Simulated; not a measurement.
**BNH3 (SMILES B[NH]): methods side by side**

BNH3 has 5 atoms, charge 0, and is taken as a doublet. As SMILES, `B[NH]`. The shape was relaxed beforehand at PBE0/def2-SVP.

Each level gives the adiabatic ionisation energy (to the singlet cation, shapes relaxed at PBE0/def2-SVP, no zero-point term) (eV). The values are calculated.

```csv
level,kind,program,value (eV),less CCSD(T)/def2-TZVPP,CPU time (all runs)
UHF/def2-TZVPP,Hartree–Fock,unnamed code,6.13,-0.31,0.51 s
USVWN5/def2-TZVPP,LDA,unnamed code,6.60,+0.16,0.72 s
UPBE/def2-TZVPP,GGA,unnamed code,6.69,+0.25,1.3 s
U-r2SCAN/def2-TZVPP,meta-GGA,unnamed code,6.74,+0.30,2.1 s
UB3LYP/def2-TZVPP,global hybrid,unnamed code,6.70,+0.26,1.6 s
UCAM-B3LYP/def2-TZVPP,range-separated hybrid,unnamed code,6.65,+0.21,1.7 s
RPA@PBE/def2-TZVPP,RPA,unnamed code,6.81,+0.37,2.6 s
UCCSD(T)/def2-TZVPP,coupled cluster or CI,unnamed code,6.44,0.00,7.2 s
```

Differences are taken from UCCSD(T)/def2-TZVPP for orientation; it has basis-set and higher-order errors of its own. The values span 6.13 to 6.81 eV. CPU times are rough (shared hosts): they show what a rung costs within a factor of a few.

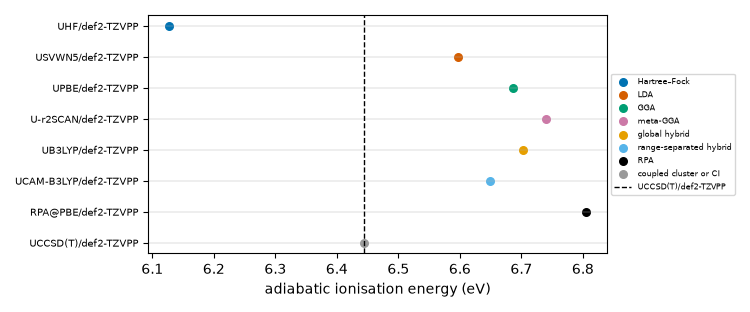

The values of the table, level by level.

Hardware used for the timed runs behind this: one thread of AMD EPYC 9R45 (Zen 5). The machines were shared, and the program was a development build.
